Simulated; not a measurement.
## Run report: C$_{2}$H$_{6}$AlFO, molecular dynamics

- system: C$_{2}$H$_{6}$AlFO, SMILES CC(F)[O][AlH2]
- method: RKS r2SCAN, rpa/6-31G*

The geometry comes from this level: PBE0-D4/def2-TZVP.

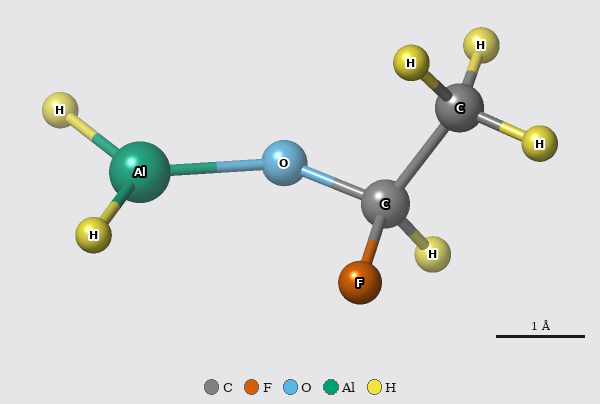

Figure 1. The starting structure (ball-and-stick view, seen at a tilt). Sticks mark near contacts. Bond lengths as drawn: Al–H 1.58 Å, Al–O 1.70 Å, C–C 1.51 Å, C–F 1.39 Å, C–H 1.09 to 1.10 Å and C–O 1.36 Å.

Input
```yaml
crystal:
  periodic: [false, false, false]
  atoms:
    - {symbol: C, position_ang: [-0.975756, 0.300391, 1.275397]}
    - {symbol: C, position_ang: [-0.667648, 0.391927, -0.195083]}
    - {symbol: F, position_ang: [0.020733, 1.583472, -0.422760]}
    - {symbol: O, position_ang: [0.081325, -0.656956, -0.633555]}
    - {symbol: Al, position_ang: [1.665080, -0.883216, -1.208912]}
    - {symbol: H, position_ang: [-1.525240, -0.619767, 1.478040]}
    - {symbol: H, position_ang: [-0.044206, 0.290778, 1.845010]}
    - {symbol: H, position_ang: [-1.578098, 1.153331, 1.590412]}
    - {symbol: H, position_ang: [-1.582029, 0.464027, -0.797727]}
    - {symbol: H, position_ang: [2.719440, 0.287838, -1.256906]}
    - {symbol: H, position_ang: [1.951799, -2.368824, -1.653318]}
basis:
  gaussian: {orbitals: "6-31G*"}
hamiltonian: {xc: {name: r2SCAN}}
correlation: {method: rpa}
md: {timestep: 2 fs, n_steps: 50, ensemble: nvt_langevin, temperature: 700, initial_velocities: maxwell_boltzmann, friction: 0.01, seed: 519}
```

Launched with:
```bash
dft run in.yaml --threads 4 --pin off --events-out ev --progress --plain --max-ram 10444MiB
```

The program's output
```
Error: forces are implemented only for Hartree–Fock and Kohn–Sham states of molecules, for MP2, coupled cluster and FCI on these and for active spaces without a correction or with SC-NEVPT2: ask for no forces
```

Outcome

| quantity | value |
| --- | --- |
| outcome | refused by the program |
| hardware | 4 threads of Arm Neoverse V2, 23 GiB of memory available, shared host |

The program refused the input: “forces are implemented only for Hartree–Fock and Kohn–Sham states of molecules, for MP2, coupled cluster and FCI on these and for active spaces without a correction or with SC-NEVPT2: ask for no forces”

Time and hardware: the run behind this (11 atoms in its input) lasted 0.05 s of wall time on 4 threads of Arm Neoverse V2. The machine was shared, and the program was a development build.
